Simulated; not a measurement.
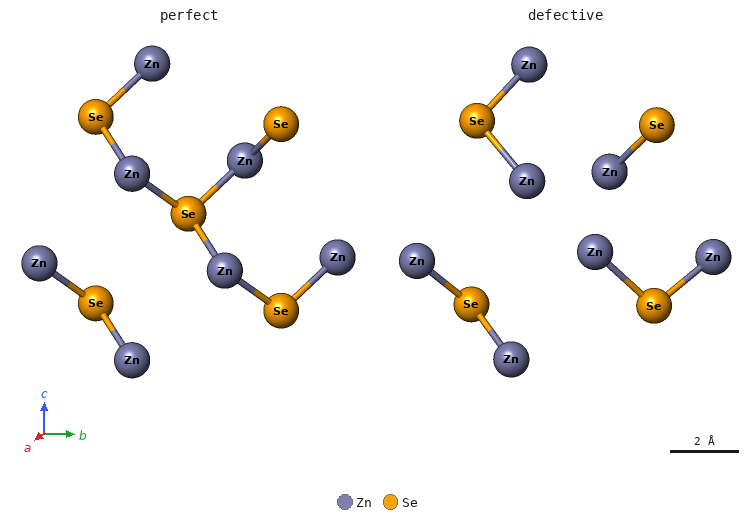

Left: perfect ZnSe. Right: the same region with one point defect, after relaxing the atoms in a supercell of 64 sites. Style: ball-and-stick. Shown: the atoms within 5.4 Å of one point, in a slice 3.4 Å thick across the line of sight, slightly off an axis.

All numbers below come from DFT, PBEsol, PAW, plane waves. Set-up: plane-wave cutoff 420 eV; k-point mesh 1 × 1 × 1; mesh shifted by (0.25, 0.25, 0.25); no spin polarisation. Fermi-Dirac smearing of 0.01 eV. The axes drawn are those of the host's conventional cell.

> What kind of defect was made?

A selenium atom is taken out (a vacancy).

The charge state of the cell is 0.

> How does the lattice respond?

Around the empty Se site the host had 4 Zn at 2.44 Å; after relaxation the nearest atoms are 3 Zn at 1.86 to 1.87 Å. Of the host's atoms, a zinc atom moves furthest from its site, by 0.62 Å.

Run time: the PBEsol relaxation behind this (63 atoms in its input) needed 11 s of wall time on one NVIDIA GB200 GPU, with 8 threads of Arm Neoverse V2. The machine was shared, and the program was a development build.
